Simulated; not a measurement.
**C$_{5}$H$_{10}$S: molecular dynamics (part 1 of 6)**

System: C$_{5}$H$_{10}$S.
Method: RKS PBE0-D4/STO-3G.

It belongs to a series of runs on one base structure; here: dynamics from the start. Figures and captions count atoms from 1; the log counts them from 0 in places.

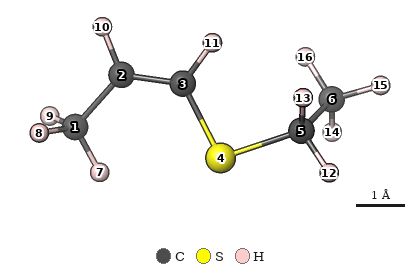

The input geometry (ball-and-stick view, seen on its broad side; atoms are numbered from 1 in the order of the input).

### Input
```yaml
crystal:
  periodic: [false, false, false]
  atoms:
    - { symbol: C, position_ang: [0.619041, -2.735741, 0.860308] }
    - { symbol: C, position_ang: [1.229914, -1.346751, 0.880095] }
    - { symbol: C, position_ang: [0.789661, -0.303107, 0.166607] }
    - { symbol: S, position_ang: [-0.575519, -0.358952, -0.948043] }
    - { symbol: C, position_ang: [-0.662357, 1.414289, -1.356684] }
    - { symbol: C, position_ang: [-1.205565, 2.301177, -0.214667] }
    - { symbol: H, position_ang: [-0.320549, -2.74112, 0.292845] }
    - { symbol: H, position_ang: [1.302794, -3.464137, 0.396794] }
    - { symbol: H, position_ang: [0.410042, -3.087931, 1.88107] }
    - { symbol: H, position_ang: [2.10332, -1.212143, 1.527901] }
    - { symbol: H, position_ang: [1.304933, 0.660684, 0.245297] }
    - { symbol: H, position_ang: [-1.326342, 1.497737, -2.230262] }
    - { symbol: H, position_ang: [0.331126, 1.776254, -1.665706] }
    - { symbol: H, position_ang: [-2.212518, 1.981101, 0.082177] }
    - { symbol: H, position_ang: [-1.25664, 3.349016, -0.540781] }
    - { symbol: H, position_ang: [-0.554139, 2.247225, 0.66725] }
basis:
  gaussian: { orbitals: STO-3G }
hamiltonian:
  xc: pbe0
  dispersion: d4
md:
  timestep: 1.0
  n_steps: 266
  ensemble: nvt_langevin
  temperature: 300.0
  initial_velocities: maxwell_boltzmann
  seed: 759583
  friction: 0.001
scf:
  lower_state_search: "off"
```

Hardware: 1 thread of AMD EPYC (Zen 5), 32 GiB of memory available, shared host.

Command:
```bash
dft run input.yaml --threads 1 --pin off --max-ram 2048MiB --backend cpu --events-out ev --progress --plain --runs-dir out
```

### The program's output
```
Engine: dft, x86_64-unknown-linux-gnu
Functional definition: PBE0
  parameter a = 0.25
  parameter kappa = 0.804
  parameter beta = 0.06672455060314922
  exchange = (1 - a)*pbe_x(kappa = kappa, mu = beta*pi^2/3) + a*exact_x
  correlation = pbe_c(beta = beta)
these checks for a lower state are left out or cut short: stability, starts, cluster_reference, orbital_swaps, neighbouring_geometries, increment
651 factors; integrals over basis functions are off by at most 1.4e-5 eV
mean field evaluation 1: about -15989.7598 eV, gradient 8.8e0 eV
mean field evaluation 2: about -15989.6930 eV, gradient 1.1e1 eV
mean field evaluation 4: about -15990.0424 eV, gradient 9.7e-1 eV
mean field evaluation 8: about -15989.9578 eV, gradient 2.1e-2 eV
mean field -15989.95778941 eV, -587.6201103783 hartree, gradient 1.7e-6 eV, S^2 0.000000; 0 other end points of the search recorded, 0 dependent functions left out
the calculation of the forces begins
reference -15989.95781195 eV, -587.6201112063 hartree; 28, 28 occupied and 16, 16 virtual orbitals, 651 factors
md step     0: t =     0.00 fs  T =   281.3 K  F+E_penalty+E_count = -15990.25506124 eV  E_kin = 0.581670 eV  (13 SCF iters)
these checks for a lower state are left out or cut short: stability, starts, cluster_reference, orbital_swaps, neighbouring_geometries, increment
651 factors; integrals over basis functions are off by at most 1.5e-5 eV
mean field evaluation 16: about -15989.9470 eV, gradient 1.5e0 eV
mean field -15989.87240127 eV, -587.6169724217 hartree, gradient 3.1e-6 eV, S^2 0.000000; 0 other end points of the search recorded, 0 dependent functions left out
the calculation of the forces begins
reference -15989.87242378 eV, -587.6169732490 hartree; 28, 28 occupied and 16, 16 virtual orbitals, 651 factors
md step     1: t =     1.00 fs  T =   243.6 K  F+E_penalty+E_count = -15990.16972707 eV  E_kin = 0.503787 eV  (18 SCF iters, 3 dispersion substeps)
[... from here on the SCF iterations and repeated set-up lines of each step are left out, up to the last step ...]
md step     2: t =     2.00 fs  T =   176.1 K  F+E_penalty+E_count = -15990.01651433 eV  E_kin = 0.364137 eV  (18 SCF iters, 3 dispersion substeps)
md step     3: t =     3.00 fs  T =   154.2 K  F+E_penalty+E_count = -15989.96516691 eV  E_kin = 0.318879 eV  (18 SCF iters, 3 dispersion substeps)
md step     4: t =     4.00 fs  T =   160.3 K  F+E_penalty+E_count = -15989.98375580 eV  E_kin = 0.331522 eV  (18 SCF iters, 3 dispersion substeps)
md step     5: t =     5.00 fs  T =   137.8 K  F+E_penalty+E_count = -15989.93709158 eV  E_kin = 0.285074 eV  (17 SCF iters, 3 dispersion substeps)
md step     6: t =     6.00 fs  T =    93.4 K  F+E_penalty+E_count = -15989.83156877 eV  E_kin = 0.193268 eV  (18 SCF iters, 3 dispersion substeps)
md step     7: t =     7.00 fs  T =    76.5 K  F+E_penalty+E_count = -15989.79040534 eV  E_kin = 0.158191 eV  (19 SCF iters, 3 dispersion substeps)
md step     8: t =     8.00 fs  T =   119.4 K  F+E_penalty+E_count = -15989.88598312 eV  E_kin = 0.246988 eV  (19 SCF iters, 3 dispersion substeps)
md step     9: t =     9.00 fs  T =   185.7 K  F+E_penalty+E_count = -15990.03990097 eV  E_kin = 0.384159 eV  (19 SCF iters, 3 dispersion substeps)
md step    10: t =    10.00 fs  T =   215.8 K  F+E_penalty+E_count = -15990.10199667 eV  E_kin = 0.446304 eV  (19 SCF iters, 3 dispersion substeps)
md step    11: t =    11.00 fs  T =   188.8 K  F+E_penalty+E_count = -15990.03663908 eV  E_kin = 0.390474 eV  (19 SCF iters, 3 dispersion substeps)
md step    12: t =    12.00 fs  T =   164.2 K  F+E_penalty+E_count = -15989.98375362 eV  E_kin = 0.339541 eV  (18 SCF iters, 3 dispersion substeps)
md step    13: t =    13.00 fs  T =   178.9 K  F+E_penalty+E_count = -15990.02362742 eV  E_kin = 0.370030 eV  (19 SCF iters, 3 dispersion substeps)
md step    14: t =    14.00 fs  T =   186.0 K  F+E_penalty+E_count = -15990.04345943 eV  E_kin = 0.384580 eV  (18 SCF iters, 3 dispersion substeps)
md step    15: t =    15.00 fs  T =   150.3 K  F+E_penalty+E_count = -15989.96253849 eV  E_kin = 0.310930 eV  (19 SCF iters, 3 dispersion substeps)
md step    16: t =    16.00 fs  T =   100.0 K  F+E_penalty+E_count = -15989.85620018 eV  E_kin = 0.206827 eV  (19 SCF iters, 3 dispersion substeps)
md step    17: t =    17.00 fs  T =    89.3 K  F+E_penalty+E_count = -15989.83594774 eV  E_kin = 0.184752 eV  (19 SCF iters, 3 dispersion substeps)
md step    18: t =    18.00 fs  T =   128.8 K  F+E_penalty+E_count = -15989.91245773 eV  E_kin = 0.266466 eV  (19 SCF iters, 3 dispersion substeps)
md step    19: t =    19.00 fs  T =   162.8 K  F+E_penalty+E_count = -15989.98955751 eV  E_kin = 0.336625 eV  (19 SCF iters, 3 dispersion substeps)
md step    20: t =    20.00 fs  T =   162.8 K  F+E_penalty+E_count = -15989.98409097 eV  E_kin = 0.336689 eV  (19 SCF iters, 3 dispersion substeps)
md step    21: t =    21.00 fs  T =   143.5 K  F+E_penalty+E_count = -15989.94108494 eV  E_kin = 0.296755 eV  (19 SCF iters, 3 dispersion substeps)
md step    22: t =    22.00 fs  T =   153.0 K  F+E_penalty+E_count = -15989.95722786 eV  E_kin = 0.316472 eV  (19 SCF iters, 3 dispersion substeps)
md step    23: t =    23.00 fs  T =   170.9 K  F+E_penalty+E_count = -15989.99962025 eV  E_kin = 0.353346 eV  (19 SCF iters, 3 dispersion substeps)
md step    24: t =    24.00 fs  T =   162.0 K  F+E_penalty+E_count = -15989.97887195 eV  E_kin = 0.334988 eV  (19 SCF iters, 3 dispersion substeps)
md step    25: t =    25.00 fs  T =   129.3 K  F+E_penalty+E_count = -15989.90730793 eV  E_kin = 0.267470 eV  (19 SCF iters, 3 dispersion substeps)
md step    26: t =    26.00 fs  T =   106.6 K  F+E_penalty+E_count = -15989.85946573 eV  E_kin = 0.220373 eV  (19 SCF iters, 3 dispersion substeps)
md step    27: t =    27.00 fs  T =   112.1 K  F+E_penalty+E_count = -15989.87228823 eV  E_kin = 0.231829 eV  (19 SCF iters, 3 dispersion substeps)
md step    28: t =    28.00 fs  T =   133.2 K  F+E_penalty+E_count = -15989.91528626 eV  E_kin = 0.275430 eV  (19 SCF iters, 3 dispersion substeps)
md step    29: t =    29.00 fs  T =   137.5 K  F+E_penalty+E_count = -15989.92720958 eV  E_kin = 0.284296 eV  (19 SCF iters, 3 dispersion substeps)
md step    30: t =    30.00 fs  T =   124.4 K  F+E_penalty+E_count = -15989.89658020 eV  E_kin = 0.257231 eV  (19 SCF iters, 3 dispersion substeps)
md step    31: t =    31.00 fs  T =   121.4 K  F+E_penalty+E_count = -15989.88143501 eV  E_kin = 0.251112 eV  (19 SCF iters, 3 dispersion substeps)
md step    32: t =    32.00 fs  T =   134.8 K  F+E_penalty+E_count = -15989.91174311 eV  E_kin = 0.278873 eV  (19 SCF iters, 3 dispersion substeps)
md step    33: t =    33.00 fs  T =   150.4 K  F+E_penalty+E_count = -15989.94201156 eV  E_kin = 0.311041 eV  (19 SCF iters, 3 dispersion substeps)
md step    34: t =    34.00 fs  T =   148.5 K  F+E_penalty+E_count = -15989.93799273 eV  E_kin = 0.307217 eV  (19 SCF iters, 3 dispersion substeps)
md step    35: t =    35.00 fs  T =   142.9 K  F+E_penalty+E_count = -15989.92003225 eV  E_kin = 0.295465 eV  (19 SCF iters, 3 dispersion substeps)
md step    36: t =    36.00 fs  T =   143.4 K  F+E_penalty+E_count = -15989.92342166 eV  E_kin = 0.296637 eV  (19 SCF iters, 3 dispersion substeps)
md step    37: t =    37.00 fs  T =   156.0 K  F+E_penalty+E_count = -15989.95663958 eV  E_kin = 0.322556 eV  (19 SCF iters, 3 dispersion substeps)
md step    38: t =    38.00 fs  T =   171.6 K  F+E_penalty+E_count = -15989.98938636 eV  E_kin = 0.354981 eV  (19 SCF iters, 3 dispersion substeps)
md step    39: t =    39.00 fs  T =   169.0 K  F+E_penalty+E_count = -15989.98112167 eV  E_kin = 0.349507 eV  (19 SCF iters, 3 dispersion substeps)
md step    40: t =    40.00 fs  T =   151.8 K  F+E_penalty+E_count = -15989.93999293 eV  E_kin = 0.313941 eV  (19 SCF iters, 3 dispersion substeps)
md step    41: t =    41.00 fs  T =   139.2 K  F+E_penalty+E_count = -15989.91187919 eV  E_kin = 0.287861 eV  (19 SCF iters, 3 dispersion substeps)
md step    42: t =    42.00 fs  T =   141.2 K  F+E_penalty+E_count = -15989.90792126 eV  E_kin = 0.292111 eV  (19 SCF iters, 3 dispersion substeps)
md step    43: t =    43.00 fs  T =   148.7 K  F+E_penalty+E_count = -15989.90898169 eV  E_kin = 0.307459 eV  (19 SCF iters, 3 dispersion substeps)
md step    44: t =    44.00 fs  T =   148.4 K  F+E_penalty+E_count = -15989.90823965 eV  E_kin = 0.306945 eV  (19 SCF iters, 3 dispersion substeps)
md step    45: t =    45.00 fs  T =   146.2 K  F+E_penalty+E_count = -15989.91241159 eV  E_kin = 0.302408 eV  (19 SCF iters, 3 dispersion substeps)
md step    46: t =    46.00 fs  T =   157.3 K  F+E_penalty+E_count = -15989.93432877 eV  E_kin = 0.325423 eV  (19 SCF iters, 3 dispersion substeps)
md step    47: t =    47.00 fs  T =   180.8 K  F+E_penalty+E_count = -15989.97762679 eV  E_kin = 0.373833 eV  (19 SCF iters, 3 dispersion substeps)
md step    48: t =    48.00 fs  T =   199.2 K  F+E_penalty+E_count = -15990.02433363 eV  E_kin = 0.411962 eV  (19 SCF iters, 3 dispersion substeps)
md step    49: t =    49.00 fs  T =   205.4 K  F+E_penalty+E_count = -15990.04184763 eV  E_kin = 0.424764 eV  (19 SCF iters, 3 dispersion substeps)
md step    50: t =    50.00 fs  T =   198.3 K  F+E_penalty+E_count = -15990.02099795 eV  E_kin = 0.410113 eV  (19 SCF iters, 3 dispersion substeps)
md step    51: t =    51.00 fs  T =   176.9 K  F+E_penalty+E_count = -15989.97384489 eV  E_kin = 0.365934 eV  (18 SCF iters, 3 dispersion substeps)
md step    52: t =    52.00 fs  T =   152.2 K  F+E_penalty+E_count = -15989.92805317 eV  E_kin = 0.314730 eV  (18 SCF iters, 3 dispersion substeps)
md step    53: t =    53.00 fs  T =   145.4 K  F+E_penalty+E_count = -15989.91017442 eV  E_kin = 0.300753 eV  (18 SCF iters, 3 dispersion substeps)
md step    54: t =    54.00 fs  T =   142.3 K  F+E_penalty+E_count = -15989.90343471 eV  E_kin = 0.294329 eV  (18 SCF iters, 3 dispersion substeps)
md step    55: t =    55.00 fs  T =   131.4 K  F+E_penalty+E_count = -15989.88996083 eV  E_kin = 0.271834 eV  (19 SCF iters, 3 dispersion substeps)
md step    56: t =    56.00 fs  T =   137.0 K  F+E_penalty+E_count = -15989.89390078 eV  E_kin = 0.283392 eV  (19 SCF iters, 3 dispersion substeps)
md step    57: t =    57.00 fs  T =   156.0 K  F+E_penalty+E_count = -15989.93811475 eV  E_kin = 0.322718 eV  (19 SCF iters, 3 dispersion substeps)
md step    58: t =    58.00 fs  T =   189.2 K  F+E_penalty+E_count = -15990.00697791 eV  E_kin = 0.391207 eV  (18 SCF iters, 3 dispersion substeps)
md step    59: t =    59.00 fs  T =   216.7 K  F+E_penalty+E_count = -15990.05460578 eV  E_kin = 0.448131 eV  (18 SCF iters, 3 dispersion substeps)
md step    60: t =    60.00 fs  T =   210.6 K  F+E_penalty+E_count = -15990.04915056 eV  E_kin = 0.435456 eV  (18 SCF iters, 3 dispersion substeps)
md step    61: t =    61.00 fs  T =   189.8 K  F+E_penalty+E_count = -15990.00500617 eV  E_kin = 0.392506 eV  (18 SCF iters, 3 dispersion substeps)
md step    62: t =    62.00 fs  T =   180.0 K  F+E_penalty+E_count = -15989.97638319 eV  E_kin = 0.372329 eV  (18 SCF iters, 3 dispersion substeps)
md step    63: t =    63.00 fs  T =   179.3 K  F+E_penalty+E_count = -15989.97793916 eV  E_kin = 0.370753 eV  (18 SCF iters, 3 dispersion substeps)
md step    64: t =    64.00 fs  T =   172.5 K  F+E_penalty+E_count = -15989.96843741 eV  E_kin = 0.356753 eV  (19 SCF iters, 3 dispersion substeps)
md step    65: t =    65.00 fs  T =   155.7 K  F+E_penalty+E_count = -15989.93217176 eV  E_kin = 0.321999 eV  (19 SCF iters, 3 dispersion substeps)
md step    66: t =    66.00 fs  T =   150.0 K  F+E_penalty+E_count = -15989.90603482 eV  E_kin = 0.310178 eV  (19 SCF iters, 3 dispersion substeps)
md step    67: t =    67.00 fs  T =   158.0 K  F+E_penalty+E_count = -15989.92271035 eV  E_kin = 0.326811 eV  (19 SCF iters, 3 dispersion substeps)
md step    68: t =    68.00 fs  T =   176.0 K  F+E_penalty+E_count = -15989.96624927 eV  E_kin = 0.363899 eV  (19 SCF iters, 3 dispersion substeps)
md step    69: t =    69.00 fs  T =   181.8 K  F+E_penalty+E_count = -15989.98328210 eV  E_kin = 0.376040 eV  (19 SCF iters, 3 dispersion substeps)
md step    70: t =    70.00 fs  T =   162.8 K  F+E_penalty+E_count = -15989.94640353 eV  E_kin = 0.336760 eV  (19 SCF iters, 3 dispersion substeps)
md step    71: t =    71.00 fs  T =   144.4 K  F+E_penalty+E_count = -15989.90266025 eV  E_kin = 0.298613 eV  (18 SCF iters, 3 dispersion substeps)
md step    72: t =    72.00 fs  T =   150.4 K  F+E_penalty+E_count = -15989.91401954 eV  E_kin = 0.311077 eV  (18 SCF iters, 3 dispersion substeps)
md step    73: t =    73.00 fs  T =   165.4 K  F+E_penalty+E_count = -15989.95620127 eV  E_kin = 0.342081 eV  (18 SCF iters, 3 dispersion substeps)
md step    74: t =    74.00 fs  T =   176.1 K  F+E_penalty+E_count = -15989.96800377 eV  E_kin = 0.364254 eV  (18 SCF iters, 3 dispersion substeps)
md step    75: t =    75.00 fs  T =   170.5 K  F+E_penalty+E_count = -15989.94916199 eV  E_kin = 0.352643 eV  (18 SCF iters, 3 dispersion substeps)
md step    76: t =    76.00 fs  T =   173.9 K  F+E_penalty+E_count = -15989.94952392 eV  E_kin = 0.359608 eV  (18 SCF iters, 3 dispersion substeps)
md step    77: t =    77.00 fs  T =   191.4 K  F+E_penalty+E_count = -15989.98946100 eV  E_kin = 0.395774 eV  (18 SCF iters, 3 dispersion substeps)
md step    78: t =    78.00 fs  T =   205.6 K  F+E_penalty+E_count = -15990.02808232 eV  E_kin = 0.425282 eV  (19 SCF iters, 3 dispersion substeps)
md step    79: t =    79.00 fs  T =   196.3 K  F+E_penalty+E_count = -15990.00702763 eV  E_kin = 0.406046 eV  (19 SCF iters, 3 dispersion substeps)
md step    80: t =    80.00 fs  T =   160.2 K  F+E_penalty+E_count = -15989.92952562 eV  E_kin = 0.331320 eV  (19 SCF iters, 3 dispersion substeps)
md step    81: t =    81.00 fs  T =   133.4 K  F+E_penalty+E_count = -15989.88061462 eV  E_kin = 0.275796 eV  (19 SCF iters, 3 dispersion substeps)
md step    82: t =    82.00 fs  T =   140.9 K  F+E_penalty+E_count = -15989.89949891 eV  E_kin = 0.291477 eV  (19 SCF iters, 3 dispersion substeps)
md step    83: t =    83.00 fs  T =   153.9 K  F+E_penalty+E_count = -15989.92532612 eV  E_kin = 0.318383 eV  (19 SCF iters, 3 dispersion substeps)
md step    84: t =    84.00 fs  T =   154.3 K  F+E_penalty+E_count = -15989.91555342 eV  E_kin = 0.319186 eV  (19 SCF iters, 3 dispersion substeps)
md step    85: t =    85.00 fs  T =   148.9 K  F+E_penalty+E_count = -15989.90017833 eV  E_kin = 0.308029 eV  (19 SCF iters, 3 dispersion substeps)
md step    86: t =    86.00 fs  T =   162.1 K  F+E_penalty+E_count = -15989.93198872 eV  E_kin = 0.335276 eV  (19 SCF iters, 3 dispersion substeps)
md step    87: t =    87.00 fs  T =   200.3 K  F+E_penalty+E_count = -15990.00746080 eV  E_kin = 0.414222 eV  (19 SCF iters, 3 dispersion substeps)
md step    88: t =    88.00 fs  T =   223.1 K  F+E_penalty+E_count = -15990.05259007 eV  E_kin = 0.461374 eV  (19 SCF iters, 3 dispersion substeps)
md step    89: t =    89.00 fs  T =   201.9 K  F+E_penalty+E_count = -15990.00411205 eV  E_kin = 0.417617 eV  (18 SCF iters, 3 dispersion substeps)
md step    90: t =    90.00 fs  T =   155.7 K  F+E_penalty+E_count = -15989.90574407 eV  E_kin = 0.321995 eV  (18 SCF iters, 3 dispersion substeps)
md step    91: t =    91.00 fs  T =   135.0 K  F+E_penalty+E_count = -15989.86229534 eV  E_kin = 0.279164 eV  (18 SCF iters, 3 dispersion substeps)
md step    92: t =    92.00 fs  T =   137.4 K  F+E_penalty+E_count = -15989.87402301 eV  E_kin = 0.284198 eV  (18 SCF iters, 3 dispersion substeps)
md step    93: t =    93.00 fs  T =   136.5 K  F+E_penalty+E_count = -15989.86826445 eV  E_kin = 0.282383 eV  (18 SCF iters, 3 dispersion substeps)
md step    94: t =    94.00 fs  T =   121.8 K  F+E_penalty+E_count = -15989.84046216 eV  E_kin = 0.251911 eV  (18 SCF iters, 3 dispersion substeps)
md step    95: t =    95.00 fs  T =   126.9 K  F+E_penalty+E_count = -15989.85110260 eV  E_kin = 0.262462 eV  (18 SCF iters, 3 dispersion substeps)
md step    96: t =    96.00 fs  T =   163.8 K  F+E_penalty+E_count = -15989.92910705 eV  E_kin = 0.338816 eV  (18 SCF iters, 3 dispersion substeps)
md step    97: t =    97.00 fs  T =   213.4 K  F+E_penalty+E_count = -15990.03101303 eV  E_kin = 0.441406 eV  (18 SCF iters, 3 dispersion substeps)
md step    98: t =    98.00 fs  T =   228.3 K  F+E_penalty+E_count = -15990.07345889 eV  E_kin = 0.472239 eV  (18 SCF iters, 3 dispersion substeps)
md step    99: t =    99.00 fs  T =   213.4 K  F+E_penalty+E_count = -15990.02847921 eV  E_kin = 0.441317 eV  (18 SCF iters, 3 dispersion substeps)
md step   100: t =   100.00 fs  T =   186.1 K  F+E_penalty+E_count = -15989.96946780 eV  E_kin = 0.384849 eV  (19 SCF iters, 3 dispersion substeps)
md step   101: t =   101.00 fs  T =   179.6 K  F+E_penalty+E_count = -15989.95565124 eV  E_kin = 0.371504 eV  (19 SCF iters, 3 dispersion substeps)
md step   102: t =   102.00 fs  T =   163.6 K  F+E_penalty+E_count = -15989.93126812 eV  E_kin = 0.338275 eV  (19 SCF iters, 3 dispersion substeps)
md step   103: t =   103.00 fs  T =   131.4 K  F+E_penalty+E_count = -15989.85999237 eV  E_kin = 0.271700 eV  (19 SCF iters, 3 dispersion substeps)
md step   104: t =   104.00 fs  T =   101.3 K  F+E_penalty+E_count = -15989.79357402 eV  E_kin = 0.209467 eV  (19 SCF iters, 3 dispersion substeps)
md step   105: t =   105.00 fs  T =   105.2 K  F+E_penalty+E_count = -15989.79840838 eV  E_kin = 0.217512 eV  (19 SCF iters, 3 dispersion substeps)
md step   106: t =   106.00 fs  T =   140.4 K  F+E_penalty+E_count = -15989.87336711 eV  E_kin = 0.290450 eV  (19 SCF iters, 3 dispersion substeps)
md step   107: t =   107.00 fs  T =   173.7 K  F+E_penalty+E_count = -15989.94948592 eV  E_kin = 0.359235 eV  (19 SCF iters, 3 dispersion substeps)
md step   108: t =   108.00 fs  T =   186.0 K  F+E_penalty+E_count = -15989.97124829 eV  E_kin = 0.384592 eV  (19 SCF iters, 3 dispersion substeps)
md step   109: t =   109.00 fs  T =   184.9 K  F+E_penalty+E_count = -15989.96725959 eV  E_kin = 0.382372 eV  (19 SCF iters, 3 dispersion substeps)
md step   110: t =   110.00 fs  T =   198.0 K  F+E_penalty+E_count = -15989.99589431 eV  E_kin = 0.409488 eV  (19 SCF iters, 3 dispersion substeps)
md step   111: t =   111.00 fs  T =   212.9 K  F+E_penalty+E_count = -15990.03246020 eV  E_kin = 0.440244 eV  (19 SCF iters, 3 dispersion substeps)
md step   112: t =   112.00 fs  T =   206.7 K  F+E_penalty+E_count = -15990.00988011 eV  E_kin = 0.427503 eV  (19 SCF iters, 3 dispersion substeps)
md step   113: t =   113.00 fs  T =   173.1 K  F+E_penalty+E_count = -15989.93840133 eV  E_kin = 0.358055 eV  (19 SCF iters, 3 dispersion substeps)
md step   114: t =   114.00 fs  T =   149.4 K  F+E_penalty+E_count = -15989.88848929 eV  E_kin = 0.309040 eV  (19 SCF iters, 3 dispersion substeps)
md step   115: t =   115.00 fs  T =   154.6 K  F+E_penalty+E_count = -15989.89321472 eV  E_kin = 0.319685 eV  (18 SCF iters, 3 dispersion substeps)
md step   116: t =   116.00 fs  T =   168.4 K  F+E_penalty+E_count = -15989.91549748 eV  E_kin = 0.348376 eV  (18 SCF iters, 3 dispersion substeps)
md step   117: t =   117.00 fs  T =   164.7 K  F+E_penalty+E_count = -15989.90846949 eV  E_kin = 0.340722 eV  (18 SCF iters, 3 dispersion substeps)
md step   118: t =   118.00 fs  T =   155.3 K  F+E_penalty+E_count = -15989.88500244 eV  E_kin = 0.321140 eV  (18 SCF iters, 3 dispersion substeps)
md step   119: t =   119.00 fs  T =   164.5 K  F+E_penalty+E_count = -15989.90105470 eV  E_kin = 0.340239 eV  (18 SCF iters, 3 dispersion substeps)
md step   120: t =   120.00 fs  T =   186.2 K  F+E_penalty+E_count = -15989.95689633 eV  E_kin = 0.385051 eV  (18 SCF iters, 3 dispersion substeps)
md step   121: t =   121.00 fs  T =   202.2 K  F+E_penalty+E_count = -15989.99326412 eV  E_kin = 0.418244 eV  (18 SCF iters, 3 dispersion substeps)
md step   122: t =   122.00 fs  T =   202.0 K  F+E_penalty+E_count = -15989.98612226 eV  E_kin = 0.417858 eV  (18 SCF iters, 3 dispersion substeps)
md step   123: t =   123.00 fs  T =   196.8 K  F+E_penalty+E_count = -15989.97175825 eV  E_kin = 0.407110 eV  (19 SCF iters, 3 dispersion substeps)
md step   124: t =   124.00 fs  T =   197.8 K  F+E_penalty+E_count = -15989.97767342 eV  E_kin = 0.408994 eV  (19 SCF iters, 3 dispersion substeps)
```

Time and hardware: the PBE0-D4/STO-3G dynamics run behind this (16 atoms in its input) took 4.7 min (wall time) on one thread of AMD EPYC 9R45 (Zen 5). The machine was shared, so the time is rough. The program was a development build.
